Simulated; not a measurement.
# CH7NSi: molecular dynamics

The plan is to follow the molecule's vibrations and see whether its bonds hold. The start is relaxed first. Runs: 40 steps of 2.5 fs under a Langevin thermostat at 700 K; 250 steps of 0.5 fs at constant energy, with velocities drawn for 1000 K. SMILES of the start: C[SiH2]N.

All numbers below are computed with an electronic-structure code (RKS CAM-B3LYP/STO-3G).

### Step 1. The system as given

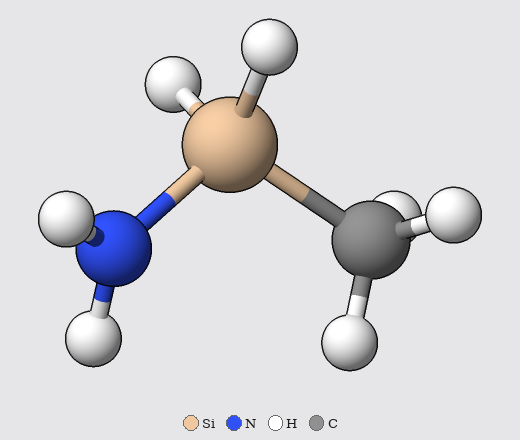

Start, viewed from a chosen angle; silicon light orange, nitrogen blue, hydrogen white, carbon grey.

As a file:

```xyz
10

Si    0.0000    0.0000    0.0000
N     0.0000    0.0000    1.8200
H    -0.8770   -0.2713    2.3500
H     0.8770    0.2713    2.3500
H     1.3768    0.0000   -0.4862
H    -0.6877    1.1914   -0.4862
C    -0.8808   -1.5259   -0.6227
H    -1.3804   -2.0377    0.2261
H    -1.6409   -1.2332   -1.3768
H    -0.1449   -2.2146   -1.0879
```

### Step 2. Preparing the start

Contents of input.yaml:

```yaml
crystal:
  periodic: [false, false, false]
  atoms:
    - { symbol: Si, position_ang: [0.0, 0.0, 0.0] }
    - { symbol: "N", position_ang: [0.0, 0.0, 1.82] }
    - { symbol: H, position_ang: [-0.877, -0.2713, 2.35] }
    - { symbol: H, position_ang: [0.877, 0.2713, 2.35] }
    - { symbol: H, position_ang: [1.3768, 0.0, -0.4862] }
    - { symbol: H, position_ang: [-0.6877, 1.1914, -0.4862] }
    - { symbol: C, position_ang: [-0.8808, -1.5259, -0.6227] }
    - { symbol: H, position_ang: [-1.3804, -2.0377, 0.2261] }
    - { symbol: H, position_ang: [-1.6409, -1.2332, -1.3768] }
    - { symbol: H, position_ang: [-0.1449, -2.2146, -1.0879] }
basis:
  gaussian: { orbitals: STO-3G }
hamiltonian:
  xc: cam_b3lyp
relax:
  f_tol: 0.02
  max_steps: 40
```

Run with:

```bash
$ dft run input.yaml --threads 1 --pin off --max-ram 2048MiB --backend cpu --events-out ev --progress --plain --runs-dir out
```

Output, shortened:

```text
Warning: RAYON_NUM_THREADS=1 ignored (pool sized by the plan → 1); use --threads N
[...]
Functional definition: CAM-B3LYP
[...]
356 factors; integrals over basis functions are off by at most 8.9e-6 eV
161 factors; integrals over basis functions are off by at most 7.9e-7 eV
[...]
mean field -10392.69144599 eV, -381.9243662208 hartree, gradient 1.5e-5 eV, S^2 0.000000; 0 other end points of the search recorded, 0 dependent functions left out
[...]
reference -10392.69153545 eV, -381.9243695084 hartree; 17, 17 occupied and 9, 9 virtual orbitals, 356 factors
relax step   1: F+E_penalty+E_count = -10392.69144599 eV  Δ(F+E_penalty+E_count) = +0.000e0 eV  max|allowed force component| = 2.457e0 eV/Å  Δτ_max = 0.0000 Å  (20 SCF iters, accepted)
[...]
relax step   4: F+E_penalty+E_count = -10393.01169895 eV  Δ(F+E_penalty+E_count) = -8.295e-3 eV  max|allowed force component| = 2.258e-1 eV/Å  Δτ_max = 0.0337 Å  (21 SCF iters, accepted)
[...]
relax step   7: F+E_penalty+E_count = -10393.05183408 eV  Δ(F+E_penalty+E_count) = -1.609e-2 eV  max|allowed force component| = 7.856e-1 eV/Å  Δτ_max = 0.0975 Å  (23 SCF iters, accepted)
[...]
relax step  10: F+E_penalty+E_count = -10393.07901530 eV  Δ(F+E_penalty+E_count) = -8.460e-3 eV  max|allowed force component| = 9.212e-2 eV/Å  Δτ_max = 0.0748 Å  (22 SCF iters, accepted)
[...]
relax step  15: F+E_penalty+E_count = -10393.09088761 eV  Δ(F+E_penalty+E_count) = -1.543e-4 eV  max|allowed force component| = 7.276e-3 eV/Å  Δτ_max = 0.0287 Å  (22 SCF iters, accepted)
356 factors; integrals over basis functions are off by at most 1.5e-5 eV
161 factors; integrals over basis functions are off by at most 8.6e-7 eV
mean field -10393.09088761 eV, -381.9390454297 hartree, gradient 2.7e-5 eV, S^2 0.000000; 1 other end points of the search recorded, 0 dependent functions left out
[...]
reference -10393.09097509 eV, -381.9390486444 hartree; 17, 17 occupied and 9, 9 virtual orbitals, 356 factors
Total energy: -10393.09097509 eV, -381.9390486444 hartree
Atom 0 at    -0.047642    -0.010381     0.069446 Å, force     0.003012    -0.000327     0.001561 eV/Å
Atom 1 at     0.283187    -0.287676     1.776576 Å, force    -0.000036    -0.003047     0.007276 eV/Å
Atom 2 at    -0.586860    -0.380250     2.343831 Å, force    -0.004720    -0.001605    -0.000550 eV/Å
Atom 3 at     0.812946     0.497982     2.211966 Å, force     0.003884    -0.001324    -0.005506 eV/Å
Atom 4 at     1.218884     0.216666    -0.575516 Å, force     0.000343     0.001966    -0.003414 eV/Å
Atom 5 at    -0.880667     1.148001    -0.172266 Å, force    -0.003573     0.001870    -0.001594 eV/Å
Atom 6 at    -0.903263    -1.512955    -0.629920 Å, force     0.001839     0.004295     0.002179 eV/Å
Atom 7 at    -1.852144    -1.704541    -0.121132 Å, force    -0.001528     0.000246    -0.001696 eV/Å
Atom 8 at    -1.119348    -1.380166    -1.693854 Å, force     0.000794    -0.002896    -0.000021 eV/Å
Atom 9 at    -0.282993    -2.406681    -0.522831 Å, force    -0.000015     0.000822     0.001766 eV/Å
Dipole moment:    -0.158952     0.218622     0.016812 e Å
```

Run time: 20 s. Hardware: 1 thread of Arm Neoverse V2, shared host; peak memory 0.12 GiB.

Relaxation path:

```csv
step,energy from step 1 (eV),largest force component (eV/Å)
1,0.0000,2.4572
2,-0.2723,1.3216
3,-0.3120,0.2419
4,-0.3203,0.2258
5x,-0.2936,2.0135
6,-0.3443,0.3557
7,-0.3604,0.7856
8x,-0.3536,0.6716
9,-0.3791,0.1607
10,-0.3876,0.0921
11,-0.3925,0.2155
12,-0.3965,0.1232
13,-0.3984,0.0498
14,-0.3993,0.0286
15,-0.3994,0.0073
```

Step 1 is the start. 2 steps were tried and not accepted (5, 8; marked x where the table lists them).

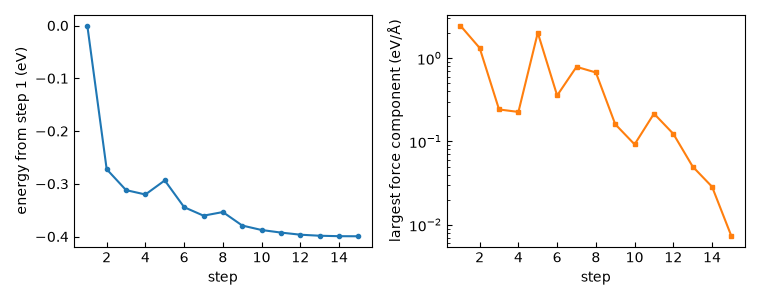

Energy and largest force along the relaxation.

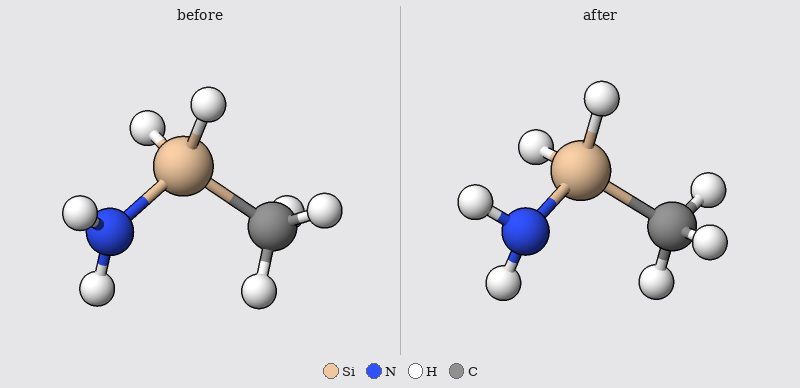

Before and after, at one scale.

After: Bond lengths: Si1–N2 1.761 Å, N2–H3 1.043 Å, N2–H4 1.043 Å, Si1–H5 1.439 Å, Si1–H6 1.447 Å, Si1–C7 1.865 Å, C7–H8 1.094 Å, C7–H9 1.094 Å, C7–H10 1.093 Å. Angles (14 of 15 angles, heavy atoms first): N2–Si1–C7 108.8°, Si1–N2–H3 112.6°, Si1–N2–H4 112.4°, N2–Si1–H5 107.1°, N2–Si1–H6 113.3°, H5–Si1–C7 111.3°, H6–Si1–C7 108.6°, Si1–C7–H8 111.4°, Si1–C7–H9 111.0°, Si1–C7–H10 111.2°, H3–N2–H4 105.3°, H5–Si1–H6 107.8°, H8–C7–H9 107.6°, H8–C7–H10 107.7°.

### Step 3. Run 1

40 steps of 2.5 fs under a Langevin thermostat at 700 K, from the relaxed start.

Contents of input.yaml:

```yaml
crystal:
  periodic: [false, false, false]
  atoms:
    - { symbol: Si, position_ang: [-0.047642, -0.010381, 0.069446] }
    - { symbol: "N", position_ang: [0.283187, -0.287676, 1.776576] }
    - { symbol: H, position_ang: [-0.58686, -0.38025, 2.343831] }
    - { symbol: H, position_ang: [0.812946, 0.497982, 2.211966] }
    - { symbol: H, position_ang: [1.218884, 0.216666, -0.575516] }
    - { symbol: H, position_ang: [-0.880667, 1.148001, -0.172266] }
    - { symbol: C, position_ang: [-0.903263, -1.512955, -0.62992] }
    - { symbol: H, position_ang: [-1.852144, -1.704541, -0.121132] }
    - { symbol: H, position_ang: [-1.119348, -1.380166, -1.693854] }
    - { symbol: H, position_ang: [-0.282993, -2.406681, -0.522831] }
basis:
  gaussian: { orbitals: STO-3G }
hamiltonian:
  xc: cam_b3lyp
md:
  timestep: 2.5
  n_steps: 40
  ensemble: nvt_langevin
  temperature: 700.0
  initial_velocities: maxwell_boltzmann
  seed: 727441
  friction: 0.05
```

Run with:

```bash
$ dft run input.yaml --threads 1 --pin off --max-ram 2048MiB --backend cpu --events-out ev --progress --plain --runs-dir out
```

Output, shortened:

```text
Warning: RAYON_NUM_THREADS=1 ignored (pool sized by the plan → 1); use --threads N
[...]
[... 1 set-up line as earlier in the session ...]
[...]
358 factors; integrals over basis functions are off by at most 1.1e-5 eV
161 factors; integrals over basis functions are off by at most 8.6e-7 eV
[...]
mean field -10393.09088920 eV, -381.9390454881 hartree, gradient 1.5e-5 eV, S^2 0.000000; 0 other end points of the search recorded, 0 dependent functions left out
[...]
reference -10393.09097753 eV, -381.9390487343 hartree; 17, 17 occupied and 9, 9 virtual orbitals, 358 factors
md step     0: t =     0.00 fs  T =   630.0 K  F+E_penalty+E_count = -10393.09088920 eV  E_kin = 0.814338 eV  (19 SCF iters)
[...]
md step    10: t =    25.00 fs  T =   777.4 K  F+E_penalty+E_count = -10391.72289633 eV  E_kin = 1.004817 eV  (23 SCF iters)
[...]
Total energy: -10381.18835587 eV, -381.5016354559 hartree
Atom 0 at    -0.163974    -0.375100    -0.030983 Å, force    -3.545376     3.329344    -2.426102 eV/Å
Atom 1 at     0.130995    -1.754801     0.830449 Å, force     2.145965    -3.034120     0.860125 eV/Å
Atom 2 at    -0.545580    -1.769496     1.588863 Å, force    -1.700401    -0.464536     2.215659 eV/Å
Atom 3 at    10.229628    33.940705    15.685123 Å, force    -0.000758    -0.002615    -0.001115 eV/Å
Atom 4 at     1.071726    -0.216388    -0.742668 Å, force    -0.074412     0.893793    -0.316336 eV/Å
Atom 5 at    -0.880800     0.810140     0.666253 Å, force     1.464596    -1.367809    -0.904465 eV/Å
Atom 6 at    -1.542509    -1.119763    -1.288385 Å, force     2.007083     3.040995    -2.123326 eV/Å
Atom 7 at    -2.356472    -1.669768    -0.860687 Å, force    -0.830366    -0.094102     0.716042 eV/Å
Atom 8 at    -1.911173    -0.320729    -2.092538 Å, force     0.764977    -1.991187     2.373730 eV/Å
Atom 9 at    -0.918983    -1.831030    -1.833118 Å, force    -0.231307    -0.309764    -0.394213 eV/Å
Dipole moment:    -0.585413    -0.962111    -0.525750 e Å
```

Wall time 47 s (1 thread of Arm Neoverse V2, shared host); peak memory 0.085 GiB.

### Step 4. What the atoms did

The trajectory, every 3 steps (energies from step 0):

```csv
time (fs),T (K),potential energy change (meV/atom)
0.0,630,0.0
7.5,457,120.4
15.0,626,74.4
22.5,755,84.9
30.0,810,122.0
37.5,766,218.1
45.0,1211,327.8
52.5,39479,1413.6
60.0,90509,1231.3
67.5,41229,1397.6
75.0,19701,1390.9
82.5,9610,1263.4
90.0,5375,1160.7
97.5,2995,1179.4
100.0,2923,1190.3
```

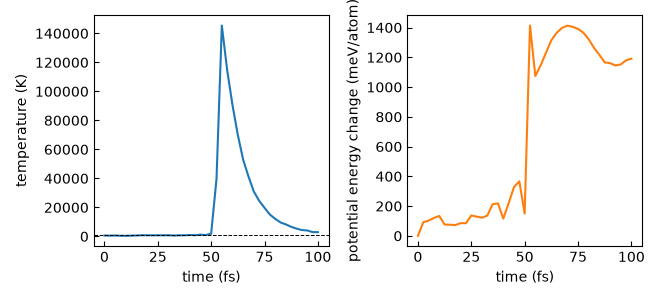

Traces against time; each panel has its own scale. The dashed line is the set temperature.

Bonds that form or break, judged by distance (formed within 1.15 times the sum of covalent radii and held on average over 10 fs, broken when stretched by half; pairs already stretched at the start don't count as bonds):

```csv
time (fs),bond,event
55.0,N2–H4,breaks
```

On run 1: The run blows up, reaching 145405 K, so it describes no real motion.

### Step 5. Run 2

250 steps of 0.5 fs at constant energy, with velocities drawn for 1000 K, from the relaxed start.

Changes to input.yaml since step 3:

```diff
@@ -18,8 +18,7 @@
 md:
-  timestep: 2.5
-  n_steps: 40
-  ensemble: nvt_langevin
-  temperature: 700.0
+  timestep: 0.5
+  n_steps: 250
+  ensemble: nve
+  temperature: 1000.0
   initial_velocities: maxwell_boltzmann
-  seed: 727441
-  friction: 0.05
+  seed: 422018
```

Run with:

```bash
$ dft run input.yaml --threads 1 --pin off --max-ram 2048MiB --backend cpu --events-out ev --progress --plain --runs-dir out
```

Output, shortened:

```text
Warning: RAYON_NUM_THREADS=1 ignored (pool sized by the plan → 1); use --threads N
[...]
[... 1 set-up line as earlier in the session ...]
[...]
358 factors; integrals over basis functions are off by at most 1.1e-5 eV
161 factors; integrals over basis functions are off by at most 8.6e-7 eV
[...]
mean field -10393.09088920 eV, -381.9390454881 hartree, gradient 1.5e-5 eV, S^2 0.000000; 0 other end points of the search recorded, 0 dependent functions left out
[...]
reference -10393.09097753 eV, -381.9390487343 hartree; 17, 17 occupied and 9, 9 virtual orbitals, 358 factors
md step     0: t =     0.00 fs  T =  1000.0 K  F+E_penalty+E_count = -10393.09088920 eV  E_kin = 1.034080 eV  conserved = -10392.05680921 eV  (19 SCF iters)
[...]
md step    18: t =     9.00 fs  T =   381.0 K  F+E_penalty+E_count = -10392.44624387 eV  E_kin = 0.393991 eV  conserved = -10392.05225274 eV  (25 SCF iters)
[...]
md step    36: t =    18.00 fs  T =   781.2 K  F+E_penalty+E_count = -10392.86386803 eV  E_kin = 0.807873 eV  conserved = -10392.05599498 eV  (23 SCF iters)
[...]
md step    54: t =    27.00 fs  T =   607.3 K  F+E_penalty+E_count = -10392.68100651 eV  E_kin = 0.627970 eV  conserved = -10392.05303699 eV  (24 SCF iters)
[...]
md step    72: t =    36.00 fs  T =   434.7 K  F+E_penalty+E_count = -10392.50166756 eV  E_kin = 0.449558 eV  conserved = -10392.05210937 eV  (25 SCF iters)
md step    73: t =    36.50 fs  T =   513.8 K  F+E_penalty+E_count = -10392.58460339 eV  E_kin = 0.531311 eV  conserved = -10392.05329197 eV  (25 SCF iters)
```

### Step 6. The output, continued: dynamics from the start

The log, continued, shortened:

```text
md step    74: t =    37.00 fs  T =   567.4 K  F+E_penalty+E_count = -10392.64067156 eV  E_kin = 0.586724 eV  conserved = -10392.05394728 eV  (26 SCF iters)
[...]
md step    98: t =    49.00 fs  T =   339.4 K  F+E_penalty+E_count = -10392.40096593 eV  E_kin = 0.351001 eV  conserved = -10392.04996452 eV  (27 SCF iters)
[...]
md step   122: t =    61.00 fs  T =   542.0 K  F+E_penalty+E_count = -10392.61240586 eV  E_kin = 0.560440 eV  conserved = -10392.05196538 eV  (25 SCF iters)
[...]
md step   146: t =    73.00 fs  T =   444.0 K  F+E_penalty+E_count = -10392.51131140 eV  E_kin = 0.459150 eV  conserved = -10392.05216141 eV  (23 SCF iters)
[...]
md step   170: t =    85.00 fs  T =   349.4 K  F+E_penalty+E_count = -10392.41060113 eV  E_kin = 0.361347 eV  conserved = -10392.04925463 eV  (26 SCF iters)
md step   171: t =    85.50 fs  T =   364.6 K  F+E_penalty+E_count = -10392.42654981 eV  E_kin = 0.376975 eV  conserved = -10392.04957456 eV  (26 SCF iters)
md step   172: t =    86.00 fs  T =   409.9 K  F+E_penalty+E_count = -10392.47400175 eV  E_kin = 0.423837 eV  conserved = -10392.05016480 eV  (20 SCF iters)
```

(Continued in part 2 of 2.)
